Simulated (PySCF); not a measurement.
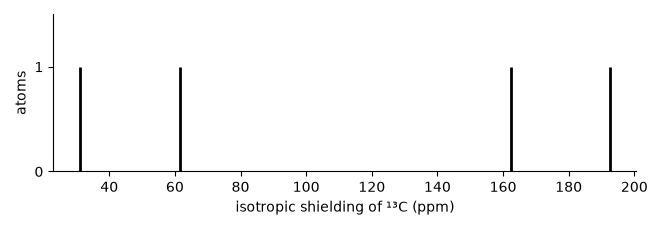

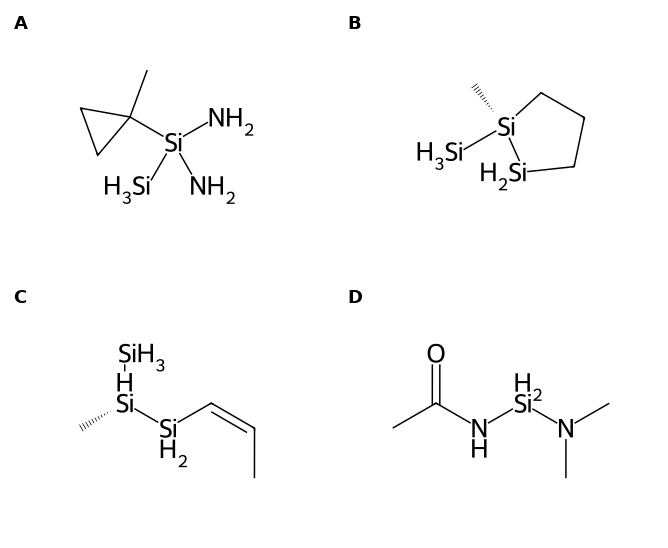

The sticks are computed shieldings of one of the molecules, for one fixed geometry (GFN2-xTB) with near-equal lines merged to their mean. Low shielding means a high chemical shift. Method: GIAO PBE0/pcSseg-1 NMR shielding, non-relativistic, gas phase (PySCF 2.14.0).

Question: Match the spectrum to a structure.

Answer: C, `C/C=C\[SiH2][Si@H](C)[SiH3]`. Its 4 C atoms give lines at 31.0, 61.7, 162.5, 192.6 ppm.

The geometry is semi-empirical. Around Si such bond lengths and angles can be off by a tenth of an ångström or more and by several degrees, and values that hang on the shape move with them.

Time and hardware: 4 timed runs behind this (PBE0/pcSseg-1 NMR shielding; inputs of 20 to 22 atoms) took 71 to 92 s of wall time each, on one thread of Arm Neoverse N1. The hosts were shared, so the times are rough.
